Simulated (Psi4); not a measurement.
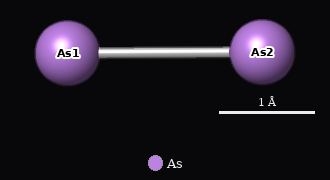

*The input geometry (ball-and-stick view, seen at an oblique angle; atoms are numbered from 1 in the order of the input).*

Bond lengths as drawn: As–As 2.09 Å.

# Excited-state calculation, with input and output: As$_{2}$

System: As$_{2}$.
Method: TDHF/cc-pVDZ, RHF (Psi4 1.11).

The geometry comes from this level: PBE0-D4/def2-TZVP.

Input file (job.inp)
```python
memory 1.6 GB

molecule molecule1 {
  0 1
  As     0.000000     0.000000     0.002480
  As     0.000000     0.000000     2.091490
  symmetry c1
}

set {
  basis cc-pVDZ
  reference rhf
  puream true
  scf_type pk
  save_jk true
}

from psi4.driver.procrouting.response.scf_response import tdscf_excitations
result, w = energy("hf", return_wfn=True)
states = tdscf_excitations(w, states=3, tda=False)
```

Run as:
```bash
psi4 job.inp job.out -n 1
```

What the program printed
```
Psi4 1.11 release

   => Loading Basis Set <=

    Name: CC-PVDZ
    Role: ORBITAL
    Keyword: BASIS

         ---------------------------------------------------------
                                   SCF
                              RHF Reference
                        1 Threads,   1525 MiB Core
         ---------------------------------------------------------

  ==> Geometry <==

    Molecular point group: c1
    Full point group: D_inf_h

    Geometry (in Angstrom), charge = 0, multiplicity = 1:

       Center              X                  Y                   Z               Mass
    ------------   -----------------  -----------------  -----------------  -----------------
         AS           0.000000000000     0.000000000000    -1.044505000000    74.921594570000
         AS           0.000000000000     0.000000000000     1.044505000000    74.921594570000

  Running in c1 symmetry.

  Rotational constants: A = ************  B =      0.10312  C =      0.10312 [cm^-1]
  Rotational constants: A = ************  B =   3091.42806  C =   3091.42806 [MHz]
  Nuclear repulsion =  275.859848645832244

  Charge       = 0
  Multiplicity = 1
  Electrons    = 66
  Nalpha       = 33
  Nbeta        = 33

  ==> Algorithm <==

  SCF Algorithm Type is PK.
  DIIS enabled.
  MOM disabled.
  Fractional occupation disabled.
  Guess Type is SAD.
  Energy threshold   = 1.00e-06
  Density threshold  = 1.00e-06
  Integral threshold = 1.00e-12

  ==> Primary Basis <==

  Basis Set: CC-PVDZ
    Blend: CC-PVDZ
    Number of shells: 22
    Number of basis functions: 54
    Number of Cartesian functions: 58
    Spherical Harmonics?: true
    Max angular momentum: 2

  ==> Integral Setup <==

  Using in-core PK algorithm.
   Calculation information:
      Number of atoms:                   2
      Number of AO shells:              22
      Number of primitives:            180
      Number of atomic orbitals:        58
      Number of basis functions:        54

      Integral cutoff                 1.00e-12
      Number of threads:                 1

  Performing in-core PK
  Using 2206710 doubles for integral storage.
  We computed 32120 shell quartets total.
  Whereas there are 32131 unique shell quartets.

  ==> DiskJK: Disk-Based J/K Matrices <==

    J tasked:                  Yes
    K tasked:                  Yes
    wK tasked:                  No
    Memory [MiB]:             1144
    Schwarz Cutoff:          1E-12

  Minimum eigenvalue in the overlap matrix is 1.1664297526E-02.
  Reciprocal condition number of the overlap matrix is 3.8828913613E-03.
    Using symmetric orthogonalization.

  ==> Pre-Iterations <==

  SCF Guess: Superposition of Atomic Densities via on-the-fly atomic UHF (no occupation information).

   -------------------------
    Irrep   Nso     Nmo
   -------------------------
     A         54      54
   -------------------------
    Total      54      54
   -------------------------

  ==> Iterations <==

                        Total Energy        Delta E     RMS |[F,P]|

   @RHF iter SAD: -4460.47245473153725   -4.46047e+03   0.00000e+00
   @RHF iter   1: -4467.84556728816642   -7.37311e+00   2.07342e-02 DIIS/ADIIS
   @RHF iter   2: -4468.32572877068014   -4.80161e-01   4.81608e-03 DIIS/ADIIS
   @RHF iter   3: -4468.34744805836453   -2.17193e-02   3.40651e-04 DIIS/ADIIS
   @RHF iter   4: -4468.34775356521186   -3.05507e-04   8.38936e-05 DIIS
   @RHF iter   5: -4468.34777739840320   -2.38332e-05   1.40698e-05 DIIS
   @RHF iter   6: -4468.34777824208504   -8.43682e-07   1.44640e-06 DIIS
   @RHF iter   7: -4468.34777825037327   -8.28823e-09   2.31512e-07 DIIS
  Energy and wave function converged.

  ==> Post-Iterations <==

    Orbital Energies [Eh]
    ---------------------

    Doubly Occupied:

       1A   -432.652375     2A   -432.652374     3A    -56.370957
       4A    -56.370951     5A    -50.217163     6A    -50.217163
       7A    -50.217162     8A    -50.217162     9A    -50.216043
      10A    -50.216042    11A     -8.064510    12A     -8.064269
      13A     -5.916784    14A     -5.916784    15A     -5.916598
      16A     -5.916598    17A     -5.915283    18A     -5.913842
      19A     -2.147368    20A     -2.142865    21A     -2.142865
      22A     -2.141897    23A     -2.141897    24A     -2.141885
      25A     -2.141885    26A     -2.135961    27A     -2.135961
      28A     -2.132036    29A     -0.863908    30A     -0.605527
      31A     -0.376910    32A     -0.340030    33A     -0.340030

    Virtual:

      34A      0.015611    35A      0.015611    36A      0.183531
      37A      0.378045    38A      0.480295    39A      0.490641
      40A      0.490641    41A      0.541799    42A      0.584710
      43A      0.584710    44A      0.607252    45A      0.607252
      46A      0.609815    47A      0.609815    48A      0.693962
      49A      0.735024    50A      0.735024    51A      0.948461
      52A      0.975073    53A      0.975073    54A      1.323962

    Final Occupation by Irrep:
              A
    DOCC [    33 ]
    NA   [    33 ]
    NB   [    33 ]

  @RHF Final Energy: -4468.34777825037327

   => Energetics <=

    Nuclear Repulsion Energy =            275.8598486458322441
    One-Electron Energy =               -6778.6089373518352659
    Two-Electron Energy =                2034.4013104556297549
    Total Energy =                      -4468.3477782503732669

Computation Completed

Properties will be evaluated at   0.000000,   0.000000,   0.000000 [a0]

Properties computed using the SCF density matrix

 Multipole Moments:

 ------------------------------------------------------------------------------------
     Multipole            Electronic (a.u.)      Nuclear  (a.u.)        Total (a.u.)
 ------------------------------------------------------------------------------------

 L = 1.  Multiply by 2.5417464519 to convert [e a0] to [Debye]
 Dipole X            :          0.0000000            0.0000000            0.0000000
 Dipole Y            :         -0.0000000            0.0000000           -0.0000000
 Dipole Z            :          0.0000000            0.0000000            0.0000000
 Magnitude           :                                                    0.0000000

 ------------------------------------------------------------------------------------

	total time  =          6 seconds =       0.10 minutes

******************************************************************************************
**********                               WARNING                                **********
**********       The names of excited state variables changed between 1.5       **********
**********     and 1.6. For a quick solution, remove the symmetry specifier     **********
**********   from the variable name. For full details, see 'Notes on Psivars'   **********
**********                        in the documentation.                         **********
******************************************************************************************

         ---------------------------------------------------------
                         TDSCF excitation energies
         ---------------------------------------------------------

  ==> Options <==

     Residual threshold  : 1.0000e-04
     Initial guess       : denominators
     Reference           : RHF
     Solver type         : RPA (Hamiltonian)

  ==> Requested Excitations <==

      3 singlet states with A symmetry

  ==> Seeking the lowest 3 singlet states with A symmetry

                        Generalized Hamiltonian Solver

  ==> Options <==

    Max number of iterations        = 60
    Eigenvector tolerance           = 1.0000e-04
    Max number of expansion vectors = 600

  => Iterations <=
                              Max[D[value]]     Max[|R|]   # vectors
  HamiltonianSolver iter   1:   1.09263e-01  1.18845e-01     12
  HamiltonianSolver iter   2:   7.43847e-03  7.94332e-03     18
  HamiltonianSolver iter   3:   8.18619e-06  6.98966e-04     24
  HamiltonianSolver iter   4:   3.55024e-08  3.80468e-05     30      Converged

******************************************************************************************
**********                               WARNING                                **********
**********  Length-gauge rotatory strengths are **NOT** gauge-origin invariant  **********
******************************************************************************************

                                    Excitation Energy         Total Energy        Oscillator Strength             Rotatory Strength
     #   Sym: GS->ES (Trans)        au              eV              au          au (length)    au (velocity)    au (length)    au (velocity)
    ---- -------------------- --------------- --------------- --------------- --------------- --------------- --------------- ---------------
     1        A->A (1 A)       0.08100         2.20422        -4468.26677      0.0000          0.0000         -0.0000         -0.0000
     2        A->A (1 A)       0.10439         2.84049        -4468.24339      0.0000          0.0000         -0.0000         -0.0000
     3        A->A (1 A)       0.10439         2.84049        -4468.24339      0.0000          0.0000         -0.0000         -0.0000

Contributing excitations and de-excitations
Only contributions with abs(coeff) > 1.00e-01 will be printed:

Excited State    1 (1 A):   0.08100 au   562.49 nm f = 0.0000
  Sums of squares: Xssq =  1.102991e+00; Yssq =  1.029906e-01; Xssq - Yssq =  1.000000e+00
     32a  ->  34a    -0.420499 (17.682%)
     32a  ->  35a     0.608404 (37.016%)
     33a  ->  34a    -0.608404 (37.016%)
     33a  ->  35a    -0.420499 (17.682%)
     32a  <-  34a     0.127331 ( 1.621%)
     32a  <-  35a    -0.184231 ( 3.394%)
     33a  <-  34a     0.184231 ( 3.394%)
     33a  <-  35a     0.127331 ( 1.621%)

Excited State    2 (1 A):   0.10439 au   436.49 nm f = 0.0000
  Sums of squares: Xssq =  1.028647e+00; Yssq =  2.864723e-02; Xssq - Yssq =  1.000000e+00
     32a  ->  35a     0.714977 (51.119%)
     33a  ->  34a     0.714977 (51.119%)
     32a  <-  35a     0.117211 ( 1.374%)
     33a  <-  34a     0.117211 ( 1.374%)

Excited State    3 (1 A):   0.10439 au   436.49 nm f = 0.0000
  Sums of squares: Xssq =  1.028647e+00; Yssq =  2.864723e-02; Xssq - Yssq =  1.000000e+00
     32a  ->  34a    -0.714977 (51.119%)
     33a  ->  35a     0.714977 (51.119%)
     32a  <-  34a    -0.117211 ( 1.374%)
     33a  <-  35a     0.117211 ( 1.374%)

******************************************************************************************
**********                               WARNING                                **********
**********       The names of excited state variables changed between 1.5       **********
**********     and 1.6. For a quick solution, remove the symmetry specifier     **********
**********   from the variable name. For full details, see 'Notes on Psivars'   **********
**********                        in the documentation.                         **********
******************************************************************************************

    Psi4 run time: 0:00:06.82
```

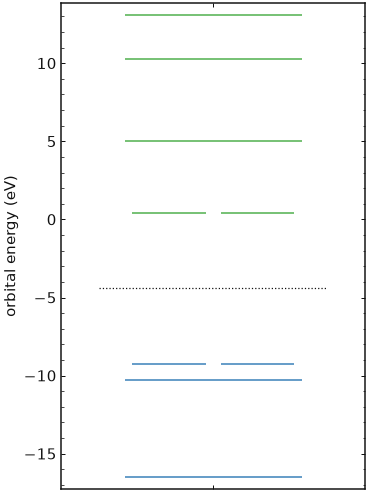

*Orbital energies near the frontier; the dotted line parts filled from empty levels, and levels within 0.02 eV of each other stand side by side.*

Highest filled −9.25 eV, lowest empty 0.42 eV, 9.67 eV apart.

Summary

- outcome: converged
- total energy: −4468.347778 hartree
- basis functions: 54
- HOMO: −9.25 eV
- LUMO: 0.42 eV
- dipole moment: 0.00 D
- lowest excitation: 2.20 eV
- hardware: 1 thread of AMD EPYC (Zen 5), 16 GiB of memory available, shared host
- wall time: 7.5 s
- peak memory: 0.39 GiB
